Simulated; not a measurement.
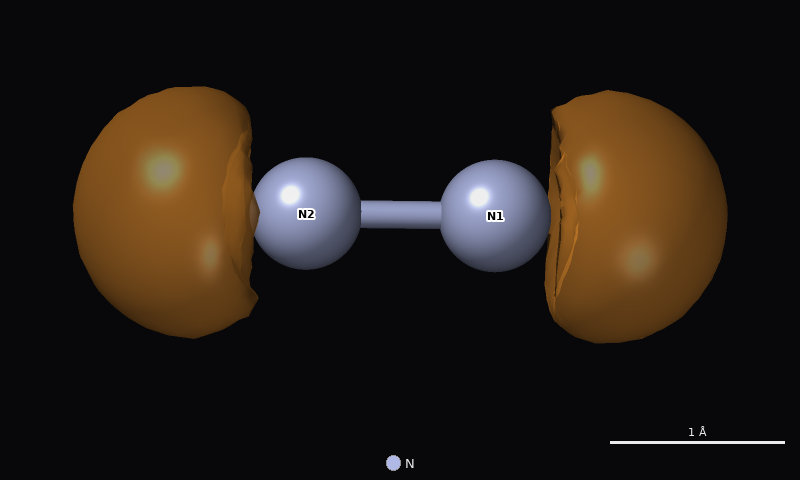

*N$_{2}$. Isosurface of the electron localisation function at 0.9 (orange), seen from one side. Core shells and regions of very low density are left out.*

Geometry: PBE0-D4/def2-TZVP.

These are results of an electronic-structure code, RKS PBE0-D4/def2-TZVPPD, not measurements.

```xyz
2

N     0.0000   -0.3676   -2.0923
N     0.4534   -0.1256   -3.0528
```

> Describe the localisation domains.

The ELF exceeds this value in two lobes on N, pointing away from the bonds (lone pairs).

Values along some short contacts:
N–N (1.09 Å): the ELF peaks at about 0.85 between the atoms; a short, multiple covalent bond.

The PBE0-D4/def2-TZVPPD run behind this (2 atoms in its input) took 0.25 s of wall time on 2 threads of Intel Xeon Platinum 8488C. The host was shared with other jobs. The program was a development build.
